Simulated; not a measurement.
**Cl on Ir(100): change of the work function**

Wanted: Δφ(θ) for Cl/Ir(100), starting from the hollow site.

Method: plane-wave DFT, PBEsol, built-in PAW, in the first sound run; inputs show where later runs differ.

### Step 1. The structure

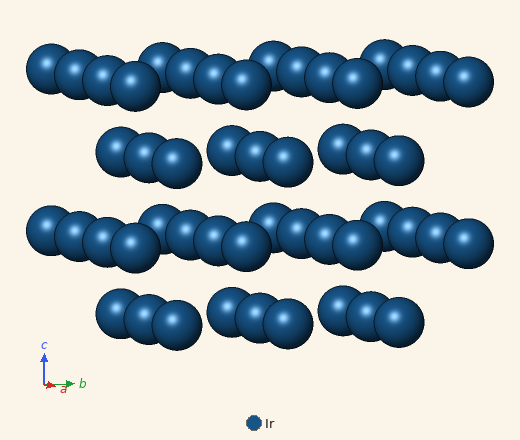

Start, viewed from the side, with the c axis up; iridium blue. 3×3×1 cells are drawn. Some periodic images of atoms are drawn too.

The cell holds 4 atoms: 4 Ir. Cell: a = 2.715 Å, b = 2.715 Å, c = 23.760 Å, α = 90.0°, β = 90.0°, γ = 90.0°. Vacuum lies along c.

### Step 2. The clean slab

The bare slab comes first, as the zero from which every change is counted. The two lowest layers are held at bulk places and the upper ones relax. The dipole correction removes the false field that a one-sided slab makes across the periodic vacuum, so each face gets a flat vacuum level of its own.

File input.yaml:

```yaml
crystal:
  lattice:
    - [2.7152900398, 0.0, 0.0]
    - [0.0, 2.7152900398, 0.0]
    - [0.0, 0.0, 23.76]
  atoms:
    - { symbol: Ir, position: [0.5, 0.5, 0.3787878788] }
    - { symbol: Ir, position: [0.0, 0.0, 0.4595959596] }
    - { symbol: Ir, position: [0.5, 0.5, 0.5404040404] }
    - { symbol: Ir, position: [0.0, 0.0, 0.6212121212] }
kpoints:
  mp_grid: { grid: [11, 11, 1] }
hamiltonian:
  xc: pbesol
scf:
  occupations: { method: fermi_dirac, width: 0.1 }
  convergence: { dr2_threshold: 1.0e-08 }
efield:
  axis: 3
  dipole_correction: true
  ramp_position: 0.97
  ramp_width: 0.06
relax:
  f_tol: 0.02
  max_steps: 60
  constraints: [{ sites: [0, 1] }]
output:
  write_potential: true
  write_density: true
  volumetric_format: npy
```

Launch:

```bash
> dft run input.yaml --threads 4 --pin off --max-ram 12288MiB --backend cpu --events-out ev --progress --plain --runs-dir out
```

Numbers of over 12 decimals in the logs are rounded to 6 here.

The log of the run:

```text
Engine: dft, aarch64-unknown-linux-gnu
Pseudopotentials: kind: paw
Pseudopotential: Ir, paw, valence charge 17, recommended cutoff 420 eV (normal), Ir.paw
Functional definition: PBEsol
  exchange = pbesol_x
  correlation = pbesol_c
Crystal: 4 atoms, lattice volume = 175.178 Å³
Basis set: ecut = 420 eV, 3491 PW (Γ), exchange–correlation on 40×40×320 points (8 copies of the dense FFT grid, shifted against one another)
Bands: 41, of which v1, the nominal top of the filled ones, is band 34 counted from 1 (33 counted from 0)
Symmetry: 8 space group operations
k-points: 21 of 121
Non-local potential: Ir, projectors of the file, l = 0: 3, l = 1: 2, l = 2: 2, l = 3: 1
PAW form: soft (Blöchl's): semilocal exchange-correlation on the pseudo side does not see the compensation charge
PAW frozen core: Ir, regenerated for the run's functional, and the local potential with it (the file was generated under x = pbe(κ = 0.804, μ = 0.219515), c = pbe(β = 0.066725))
PAW one-centre angular grid: Ir, 590 points (default); XC on 64 Gauss nodes
Initial density: superposition of atomic densities (neutral atoms: chi_scale 0, normalization atom), corrected by the library's trained network
Initial wavefunctions: pseudopotential atomic-orbital guess
Functional: x = pbesol(κ = 0.804, μ = 0.123457), c = pbesol(β = 0.046)
SCF iter   1: F=—  HF=-47193.011029 eV  |F-HF|=—  |Δ(HF+E_count)|=         —  Δρ=7.74e-3  dr2=5.87e-1  ethr=1.77e-3  p=0.000 e·Å  D=3.95e-14 V/Å  ΔV_dip=-0.00 eV  dr2_dipole=6.54e-9  V_vac-E_F(+/−)=5.26/5.26 eV  ⟨swp⟩=8.0  Hψ=3900  notcnv=0
efield: sawtooth ramp at fractional position 0.9700 (set: `efield.ramp_position`, or a place that a band, a saddle search or an elastic batch's reference lends), width 0.0600; the density the first Hamiltonian is built on has a dipole p = 0.000 e·Å; the dipole correction subtracts the counter field D = 3.95e-14 V/Å, which shifts the + side's vacuum level by -0.00 eV against the − side's; the planar-averaged density in the ramp window peaks in size at 9.4e-7 e/Å³
preconditioner: auto → LDOS  [metal: Δε(μ)=0.015 eV  Ē_g=5.990 eV  σ=0.100 eV  W_gap=0.04  n_scr=28 (ndim 8)  ℏωp=16.8 eV  f_vac=0.604  D(μ)=5.48/eV (n_scr^D=36)  β→1.0]
SCF iter   2: F=—  HF=-47192.984144 eV  |F-HF|=—  |Δ(HF+E_count)|=   2.69e-2  Δρ=4.00e-3  dr2=3.87e-2  ethr=8.63e-4  p=-0.000 e·Å  D=-4.38e-5 V/Å  ΔV_dip=0.00 eV  dr2_dipole=2.83e-9  V_vac-E_F(+/−)=5.61/5.61 eV  ⟨swp⟩=2.6  Hψ=1361  notcnv=0  defer=1
SCF iter   3: F=—  HF=-47192.983828 eV  |F-HF|=—  |Δ(HF+E_count)|=   3.15e-4  Δρ=2.55e-3  dr2=2.41e-2  ethr=5.69e-5  p=-0.000 e·Å  D=-7.10e-6 V/Å  ΔV_dip=0.00 eV  dr2_dipole=9.50e-9  V_vac-E_F(+/−)=5.58/5.58 eV  ⟨swp⟩=3.4  Hψ=1957  notcnv=0  defer=1
SCF iter   4: F=—  HF=-47192.979297 eV  |F-HF|=—  |Δ(HF+E_count)|=   4.53e-3  Δρ=3.58e-4  dr2=3.49e-4  ethr=3.55e-5  p=-0.000 e·Å  D=-1.17e-5 V/Å  ΔV_dip=0.00 eV  dr2_dipole=4.58e-9  V_vac-E_F(+/−)=5.64/5.64 eV  ⟨swp⟩=2.0  Hψ=1257  notcnv=0  defer=1
SCF iter   5: F=—  HF=-47192.979305 eV  |F-HF|=—  |Δ(HF+E_count)|=   8.15e-6  Δρ=1.47e-4  dr2=1.21e-4  ethr=5.14e-7  p=-0.000 e·Å  D=-7.26e-6 V/Å  ΔV_dip=0.00 eV  dr2_dipole=1.86e-9  V_vac-E_F(+/−)=5.65/5.65 eV  ⟨swp⟩=3.0  Hψ=1689  notcnv=0  defer=1
SCF iter   6: F=—  HF=-47192.979302 eV  |F-HF|=—  |Δ(HF+E_count)|=   3.20e-6  Δρ=9.79e-5  dr2=2.61e-5  ethr=1.79e-7  p=-0.000 e·Å  D=-2.91e-6 V/Å  ΔV_dip=0.00 eV  dr2_dipole=1.08e-10  V_vac-E_F(+/−)=5.67/5.67 eV  ⟨swp⟩=2.1  Hψ=1285  notcnv=0  defer=1
SCF iter   7: F=—  HF=-47192.979352 eV  |F-HF|=—  |Δ(HF+E_count)|=   4.97e-5  Δρ=2.18e-5  dr2=1.12e-6  ethr=3.84e-8  p=-0.000 e·Å  D=-9.50e-7 V/Å  ΔV_dip=0.00 eV  dr2_dipole=8.85e-13  V_vac-E_F(+/−)=5.67/5.67 eV  ⟨swp⟩=2.0  Hψ=1229  notcnv=0  defer=1
SCF iter   8: F=—  HF=-47192.979349 eV  |F-HF|=—  |Δ(HF+E_count)|=   2.73e-6  Δρ=6.71e-6  dr2=1.46e-7  ethr=1.65e-9  p=-0.000 e·Å  D=-3.36e-7 V/Å  ΔV_dip=0.00 eV  dr2_dipole=2.32e-13  V_vac-E_F(+/−)=5.68/5.68 eV  ⟨swp⟩=2.8  Hψ=1746  notcnv=0  defer=1
SCF iter   9: F=-47192.979349 eV  HF=-47192.979349 eV  |F-HF|=3.50e-8  |Δ(HF+E_count)|=   1.66e-7  Δρ=2.37e-6  dr2=8.88e-9  ethr=1.47e-11  p=-0.000 e·Å  D=-1.27e-7 V/Å  ΔV_dip=0.00 eV  dr2_dipole=4.16e-13  V_vac-E_F(+/−)=5.68/5.68 eV  ⟨swp⟩=9.1  Hψ=7127  notcnv=0
SCF 1 converged in 9 iterations: F = -47192.979349 eV  dr2 = 8.88e-9
  greatest PAW one-centre occupation: 1.000 electrons in one spin orbital (limit 2), on the Ir atom at site 1 (counted from 0), in its partial waves of l = 0
relax step   1: F+E_penalty+E_count = -47192.97934924 eV  Δ(F+E_penalty+E_count) = +0.000e0 eV  max|allowed force component| = 1.064e0 eV/Å  Δτ_max = 0.0000 Å  (9 SCF iters, accepted)
Initial density: handed on by an earlier stage of this run
Initial wavefunctions: those handed on with the density
iter 1 solved again at ethr=2.36e-3 eV; its pass at ethr=3.10e-3 eV (dr2=1.60e0 eV) is discarded
SCF iter   1: F=—  HF=-47193.022890 eV  |F-HF|=—  |Δ(HF+E_count)|=         —  Δρ=1.08e-2  dr2=1.43e0  ethr=2.36e-3  p=-0.000 e·Å  D=-3.40e-7 V/Å  ΔV_dip=0.00 eV  dr2_dipole=4.43e-1  V_vac-E_F(+/−)=5.63/5.63 eV  ⟨swp⟩=1.2  Hψ=3442  notcnv=0
efield: sawtooth ramp at fractional position 0.9700 (set: `efield.ramp_position`, or a place that a band, a saddle search or an elastic batch's reference lends), width 0.0600; the density the first Hamiltonian is built on has a dipole p = -0.000 e·Å; the dipole correction subtracts the counter field D = -3.40e-7 V/Å, which shifts the + side's vacuum level by +0.00 eV against the − side's; the planar-averaged density in the ramp window peaks in size at 2.2e-6 e/Å³
preconditioner: auto → LDOS  [metal: Δε(μ)=0.008 eV  Ē_g=6.284 eV  σ=0.100 eV  W_gap=0.02  n_scr=28 (ndim 8)  ℏωp=16.8 eV  f_vac=0.612  D(μ)=5.50/eV (n_scr^D=38)  β→1.0]
SCF iter   2: F=—  HF=-47192.993712 eV  |F-HF|=—  |Δ(HF+E_count)|=   2.92e-2  Δρ=3.73e-3  dr2=7.17e-2  ethr=2.11e-3  p=0.004 e·Å  D=4.04e-3 V/Å  ΔV_dip=-0.10 eV  dr2_dipole=6.16e-3  V_vac-E_F(+/−)=5.60/5.69 eV  ⟨swp⟩=2.0  Hψ=1247  notcnv=0
SCF iter   3: F=—  HF=-47192.986773 eV  |F-HF|=—  |Δ(HF+E_count)|=   6.94e-3  Δρ=2.40e-3  dr2=2.26e-2  ethr=1.05e-4  p=0.000 e·Å  D=5.11e-4 V/Å  ΔV_dip=-0.01 eV  dr2_dipole=4.89e-5  V_vac-E_F(+/−)=5.66/5.67 eV  ⟨swp⟩=2.5  Hψ=1588  notcnv=0
SCF iter   4: F=—  HF=-47192.980738 eV  |F-HF|=—  |Δ(HF+E_count)|=   6.03e-3  Δρ=5.40e-4  dr2=1.11e-3  ethr=3.32e-5  p=0.002 e·Å  D=1.71e-3 V/Å  ΔV_dip=-0.04 eV  dr2_dipole=3.12e-6  V_vac-E_F(+/−)=5.64/5.68 eV  ⟨swp⟩=2.6  Hψ=1545  notcnv=0
[...]
SCF iter   2: F=—  HF=-47193.040754 eV  |F-HF|=—  |Δ(HF+E_count)|=   8.10e-3  Δρ=1.85e-3  dr2=1.98e-2  ethr=1.72e-4  p=-0.001 e·Å  D=-6.41e-4 V/Å  ΔV_dip=0.02 eV  dr2_dipole=2.90e-3  V_vac-E_F(+/−)=5.69/5.68 eV  ⟨swp⟩=2.0  Hψ=1227  notcnv=0
SCF iter   3: F=—  HF=-47193.040055 eV  |F-HF|=—  |Δ(HF+E_count)|=   6.99e-4  Δρ=1.46e-3  dr2=7.92e-3  ethr=8.77e-6  p=0.000 e·Å  D=5.12e-4 V/Å  ΔV_dip=-0.01 eV  dr2_dipole=5.14e-5  V_vac-E_F(+/−)=5.67/5.69 eV  ⟨swp⟩=2.9  Hψ=1823  notcnv=0
SCF iter   4: F=—  HF=-47193.037738 eV  |F-HF|=—  |Δ(HF+E_count)|=   2.32e-3  Δρ=1.99e-4  dr2=1.33e-4  ethr=3.50e-6  p=0.000 e·Å  D=6.83e-5 V/Å  ΔV_dip=-0.00 eV  dr2_dipole=3.81e-6  V_vac-E_F(+/−)=5.68/5.68 eV  ⟨swp⟩=2.3  Hψ=1622  notcnv=0
SCF iter   5: F=—  HF=-47193.037730 eV  |F-HF|=—  |Δ(HF+E_count)|=   8.07e-6  Δρ=6.93e-5  dr2=1.30e-5  ethr=5.89e-8  p=0.000 e·Å  D=3.42e-4 V/Å  ΔV_dip=-0.01 eV  dr2_dipole=1.28e-7  V_vac-E_F(+/−)=5.67/5.68 eV  ⟨swp⟩=2.8  Hψ=1663  notcnv=0
SCF iter   6: F=—  HF=-47193.037776 eV  |F-HF|=—  |Δ(HF+E_count)|=   4.65e-5  Δρ=2.15e-5  dr2=1.98e-6  ethr=5.73e-9  p=0.001 e·Å  D=5.32e-4 V/Å  ΔV_dip=-0.01 eV  dr2_dipole=1.32e-8  V_vac-E_F(+/−)=5.67/5.68 eV  ⟨swp⟩=3.0  Hψ=1788  notcnv=0
SCF iter   7: F=—  HF=-47193.037777 eV  |F-HF|=—  |Δ(HF+E_count)|=   1.24e-6  Δρ=7.78e-6  dr2=2.43e-7  ethr=8.76e-10  p=0.001 e·Å  D=6.16e-4 V/Å  ΔV_dip=-0.01 eV  dr2_dipole=4.27e-9  V_vac-E_F(+/−)=5.67/5.68 eV  ⟨swp⟩=2.7  Hψ=1531  notcnv=0
SCF iter   8: F=—  HF=-47193.037777 eV  |F-HF|=—  |Δ(HF+E_count)|=   3.11e-8  Δρ=2.67e-6  dr2=2.38e-8  ethr=1.07e-10  p=0.001 e·Å  D=6.74e-4 V/Å  ΔV_dip=-0.02 eV  dr2_dipole=6.84e-9  V_vac-E_F(+/−)=5.67/5.68 eV  ⟨swp⟩=3.2  Hψ=1694  notcnv=0
SCF iter   9: F=-47193.037777 eV  HF=-47193.037777 eV  |F-HF|=8.77e-9  |Δ(HF+E_count)|=   7.49e-8  Δρ=9.08e-7  dr2=4.83e-9  ethr=4.42e-12  p=0.001 e·Å  D=6.95e-4 V/Å  ΔV_dip=-0.02 eV  dr2_dipole=3.22e-10  V_vac-E_F(+/−)=5.67/5.68 eV  ⟨swp⟩=10.8  Hψ=6330  notcnv=0
SCF 3 converged in 9 iterations: F = -47193.037777 eV  dr2 = 4.83e-9
relax step   3: F+E_penalty+E_count = -47193.03777743 eV  Δ(F+E_penalty+E_count) = -5.724e-2 eV  max|allowed force component| = 1.109e-1 eV/Å  Δτ_max = 0.0936 Å  (9 SCF iters, accepted)
SCF iter   1: F=—  HF=-47193.038186 eV  |F-HF|=—  |Δ(HF+E_count)|=         —  Δρ=3.65e-4  dr2=1.01e-3  ethr=2.03e-5  p=0.001 e·Å  D=6.95e-4 V/Å  ΔV_dip=-0.02 eV  dr2_dipole=2.77e-4  V_vac-E_F(+/−)=5.67/5.69 eV  ⟨swp⟩=2.0  Hψ=1668  notcnv=0  defer=1
efield: sawtooth ramp at fractional position 0.9700 (set: `efield.ramp_position`, or a place that a band, a saddle search or an elastic batch's reference lends), width 0.0600; the density the first Hamiltonian is built on has a dipole p = 0.001 e·Å; the dipole correction subtracts the counter field D = 6.95e-4 V/Å, which shifts the + side's vacuum level by -0.02 eV against the − side's; the planar-averaged density in the ramp window peaks in size at 2.2e-6 e/Å³
preconditioner: auto → LDOS  [metal: Δε(μ)=0.036 eV  Ē_g=6.139 eV  σ=0.100 eV  W_gap=0.09  n_scr=28 (ndim 8)  ℏωp=16.8 eV  f_vac=0.607  D(μ)=5.64/eV (n_scr^D=38)  β→1.0]
SCF iter   2: F=—  HF=-47193.038158 eV  |F-HF|=—  |Δ(HF+E_count)|=   2.77e-5  Δρ=1.82e-4  dr2=1.21e-4  ethr=1.48e-6  p=0.001 e·Å  D=5.84e-4 V/Å  ΔV_dip=-0.01 eV  dr2_dipole=3.82e-7  V_vac-E_F(+/−)=5.67/5.68 eV  ⟨swp⟩=2.0  Hψ=1402  notcnv=0  defer=1
SCF iter   3: F=—  HF=-47193.038128 eV  |F-HF|=—  |Δ(HF+E_count)|=   2.97e-5  Δρ=4.38e-5  dr2=7.95e-6  ethr=1.78e-7  p=0.001 e·Å  D=6.73e-4 V/Å  ΔV_dip=-0.02 eV  dr2_dipole=7.97e-7  V_vac-E_F(+/−)=5.67/5.68 eV  ⟨swp⟩=2.6  Hψ=1490  notcnv=0  defer=1
SCF iter   4: F=—  HF=-47193.038163 eV  |F-HF|=—  |Δ(HF+E_count)|=   3.51e-5  Δρ=1.35e-5  dr2=6.33e-7  ethr=1.17e-8  p=0.001 e·Å  D=6.81e-4 V/Å  ΔV_dip=-0.02 eV  dr2_dipole=8.09e-8  V_vac-E_F(+/−)=5.67/5.68 eV  ⟨swp⟩=2.9  Hψ=1582  notcnv=0  defer=1
SCF iter   5: F=—  HF=-47193.038163 eV  |F-HF|=—  |Δ(HF+E_count)|=   1.30e-7  Δρ=3.44e-6  dr2=2.99e-8  ethr=9.31e-10  p=0.001 e·Å  D=6.89e-4 V/Å  ΔV_dip=-0.02 eV  dr2_dipole=2.48e-10  V_vac-E_F(+/−)=5.67/5.68 eV  ⟨swp⟩=2.2  Hψ=1309  notcnv=0  defer=1
SCF iter   6: F=-47193.038163 eV  HF=-47193.038163 eV  |F-HF|=1.69e-8  |Δ(HF+E_count)|=   9.49e-8  Δρ=1.29e-6  dr2=6.58e-9  ethr=1.47e-11  p=0.001 e·Å  D=7.00e-4 V/Å  ΔV_dip=-0.02 eV  dr2_dipole=4.00e-10  V_vac-E_F(+/−)=5.67/5.68 eV  ⟨swp⟩=11.0  Hψ=6703  notcnv=0
SCF 4 converged in 6 iterations: F = -47193.038163 eV  dr2 = 6.58e-9
relax step   4: F+E_penalty+E_count = -47193.03816344 eV  Δ(F+E_penalty+E_count) = -3.860e-4 eV  max|allowed force component| = 2.922e-3 eV/Å  Δτ_max = 0.0047 Å  (6 SCF iters, accepted)
NSCF: frozen V_eff on 21 k-points
the band table was solved once a step of the walk had ended and its energy, with any forces and stress, was formed, with the checks that follow a solve (4200 applications of the Hamiltonian). They found nothing against the state; the energy, forces and stress were not computed again (output.eigenvalues in the input reference)
WARN: The output density's exchange-correlation potential varies sharply where the density is thin. Do not read a vacuum level from v_tot or v_xc, or from such a field of the output density. On a cell that repeats whose density bears no net charge and no dipole along the vacuum's axis use v_es (v_loc + v_h of the components); under efield.dipole_correction with no amplitude use v_es + v_field, which holds any externa [...]
SCF converged after 6 iterations
Free energy (F): -47193.038163 eV
Harris-Foulkes:  -47193.038163 eV  (|F-HF|=1.69e-8)
Internal energy: -47192.855794 eV  (E = F + TS)
E sigma→0 (E₀):  -47192.946979 eV
Entropy (-TS):   -0.182369 eV (-45.592 meV/atom)
Fermi energy:    4.407858 eV
Dipole field:    D = 0.000729 V/Å  (p = 0.000706 e·Å, saw-weighted, corrected)
Work function:   Φ+ = 5.6651 eV   Φ− = 5.6824 eV
Levels:          The Fermi level and band energies are counted from a zero that moves with the ramp; work functions are not
--- Per-component energies (eV) ---
  E_band       = -1755.240704
  E_kinetic    = 2486.207778
  E_local      = -110353.645532  (includes V_loc(G=0)·N_el)
  E_nonlocal   = 305.598701
  E_hartree    = 53968.499904
  E_xc         = -1060.808581
  E_vxc        = -1191.846336  (∫ρ·V_xc dr)
  E_paw        = -36355.173102  (= ΣΔE_a)
  E_vpaw       = -938.538641  (= ΣTr[D̂ρ^β])
  E_aug_tail   = 0.000219  (compensation charges beyond the density's cutoff)
  E_efield     = 0.000000  (sawtooth field / dipole correction)
  E_vefield    = 0.001176  (∫n·V_field dr)
  E_ewald      = 43815.403680
  E_core_change = 1.061139  (= ΣΔE_core)
  E_smearing   = -0.182369  (= −TS)
  E_closure    = 0.000000  (closes the sum)
  Σ components = -47193.038163   (vs F -47193.038163, Δ=0.00e0)
--- Forces (eV/Å), atoms counted from 1 ---
  atom   1  Ir     0.00000000     0.00000000     1.06556563
  atom   2  Ir    -0.00000000     0.00000000    -1.06921600
  atom   3  Ir     0.00000000     0.00000000     0.00292220
  atom   4  Ir     0.00000000     0.00000000     0.00072725
  max |Σ_I F_I| component: 9.25e-7 eV/Å
--- Band table (eV; the first three rows and the last of 21) ---
  k-point 0: bands = [... 30 lower, 3.1451, 3.3943, 4.2130, 4.2928, 4.2928, 4.5535, 5.2023, 5.4797, ... 3 higher]
  k-point 1: bands = [... 30 lower, 3.1670, 3.3429, 3.4273, 3.6566, 4.4935, 4.6951, 4.9246, 5.3089, ... 3 higher]
  k-point 2: bands = [... 30 lower, 2.9046, 3.1796, 3.2840, 3.3308, 4.2579, 4.5362, 4.5987, 5.2849, ... 3 higher]
  k-point 20: bands = [... 30 lower, 4.8578, 4.9353, 5.3521, 5.6654, 6.1923, 6.4154, 7.2620, 8.6191, ... 3 higher]
--- Relaxed structure (4 steps of the walk, 4 accepted, 0 SCFs on fresh bases) ---
  F+E_penalty+E_count = -47193.03816344 eV   max|allowed force component| = 2.922e-3 eV/Å
  atoms:
    - { symbol: Ir, position: [0.5, 0.5, 0.3787878788] }
    - { symbol: Ir, position: [0.0, 0.0, 0.4595959596] }
    - { symbol: Ir, position: [0.5, 0.5, 0.540612] }
    - { symbol: Ir, position: [0, 0.0, 0.617014] }
```

Elapsed: 16 s, on 4 threads of Arm Neoverse V2, shared host; peak memory 0.47 GiB; 59 s of CPU time.

The steps of the relaxation:

```csv
step,energy less that of the first step (eV),largest force component (eV/Å)
1,0.0000,1.0644
2,-0.0012,1.3071
3,-0.0584,0.1109
4,-0.0588,0.0029
```

Forces are held to the 8 operations that the run works with; a distortion that breaks them can't arise in this run.

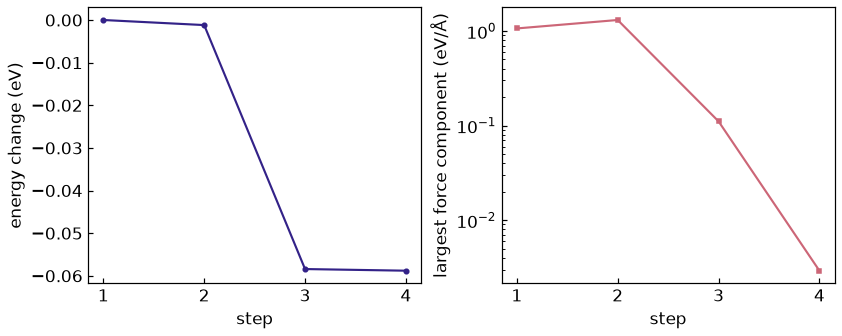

Energy and largest force along the relaxation.

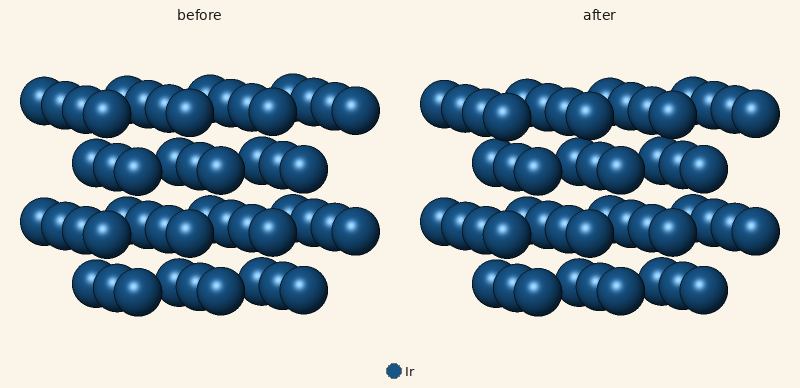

The structure before and after the relaxation, drawn at the same scale.

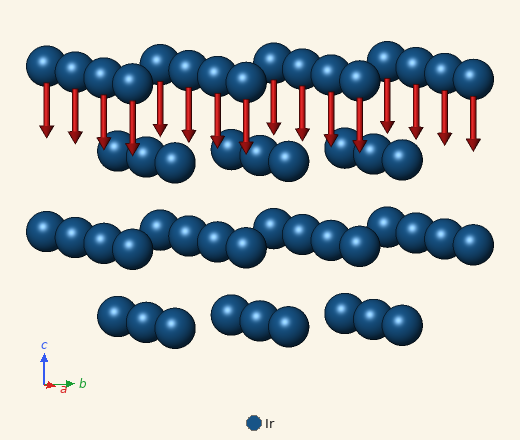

Displacements in the relaxation, exaggerated; the longest in the cell stands for 0.10 Å. 3×3×1 cells are drawn. Some periodic images of atoms are drawn too.

The atoms that moved most (Å):

```csv
atom,dx,dy,dz,length
Ir4,0.000,0.000,-0.100,0.100
```

This step gave:

```
energy at zero smearing   : -47192.9470 eV
work function, upper face : 5.665 eV
dipole along the normal   : 7.06e-4 e·Å
```

Running mean over 1.92 Å of the planar mean; the ramp of the sawtooth is left out. Table of electron's electrostatic potential energy less the Fermi level by z:

```csv
z (Å),electron's electrostatic potential energy less the Fermi level (eV)
4,5.68
6,5.63
8,-3.39
10,-13.1
12,-13.5
14,-14.3
16,0.756
18,5.65
20,5.67
```

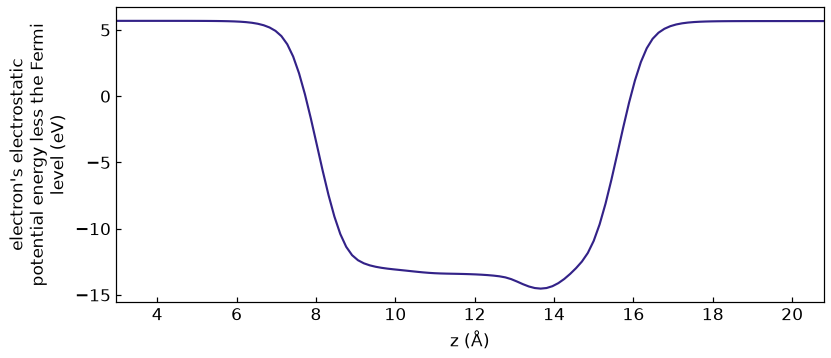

Electron's electrostatic potential energy less the Fermi level against z.

The relaxation took 4 steps and lowered the energy by 0.059 eV; the largest force on the free atoms ends at 0.0029 eV/Å.

The work function of the upper face is 5.67 eV.

[end of part 1 of 6]

[Logs are printed without paths, hosts, clocks, repeated set-up lines and the standing remarks that a program may print on its own settings, such as how far it seeks lower states.]

[Hosts, paths, dates, database ids (printed as entryN), source tags and the programs' standing remarks are cut or masked in the printed files.]

[Maps of the electrostatic potential energy from the program leave out the sawtooth potential of an applied field or a dipole correction, so their vacuum need not be flat; planar profiles and work functions include it.]
